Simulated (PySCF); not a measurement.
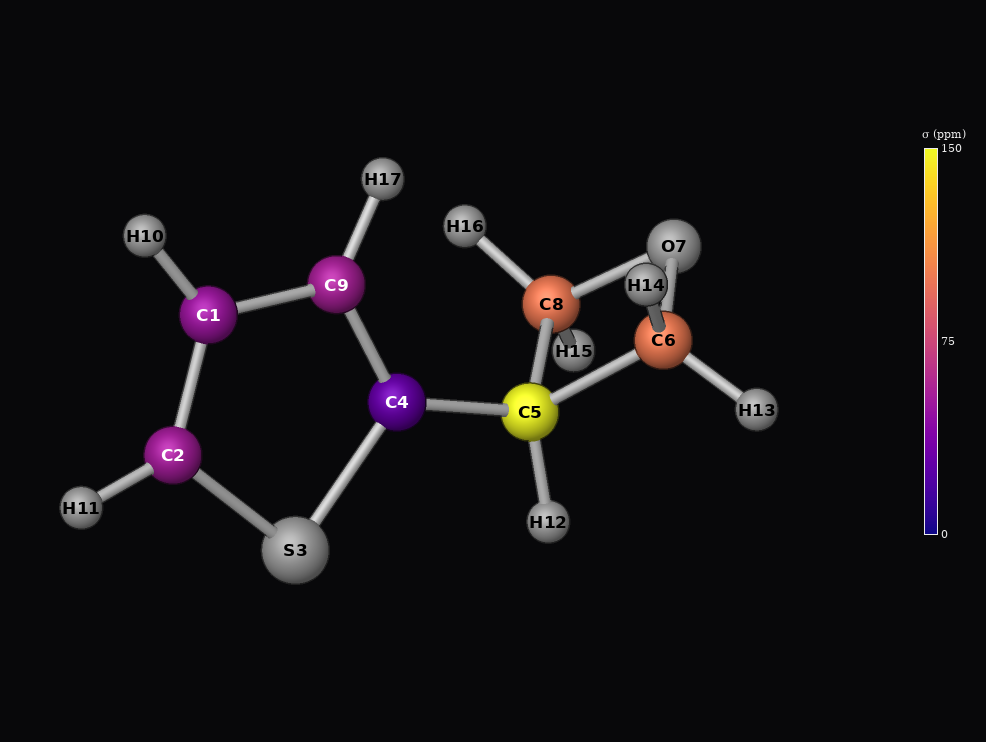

Atoms are coloured by their isotropic NMR shieldings (C only, the others grey). The computed structure is the end point of a PBE0-D3(BJ)/def2-SVP optimisation. No frequency run is at hand to confirm it as a minimum. Method: GIAO PBE0/pcSseg-1 NMR shielding, non-relativistic, IEF-PCM acetonitrile (PySCF 2.14.0).

Give the isotropic NMR shieldings of the C atoms atom by atom.

| atom | σ (ppm) |
| --- | --- |
| C1 | 50.2 |
| C2 | 53.7 |
| C4 | 28.4 |
| C5 | 148.8 |
| C6 | 100.2 |
| C8 | 100.2 |
| C9 | 55.5 |

Cost: the PBE0/pcSseg-1 NMR shielding run behind this (17 atoms in its input) took 97 s of wall time on one thread (processor not recorded).
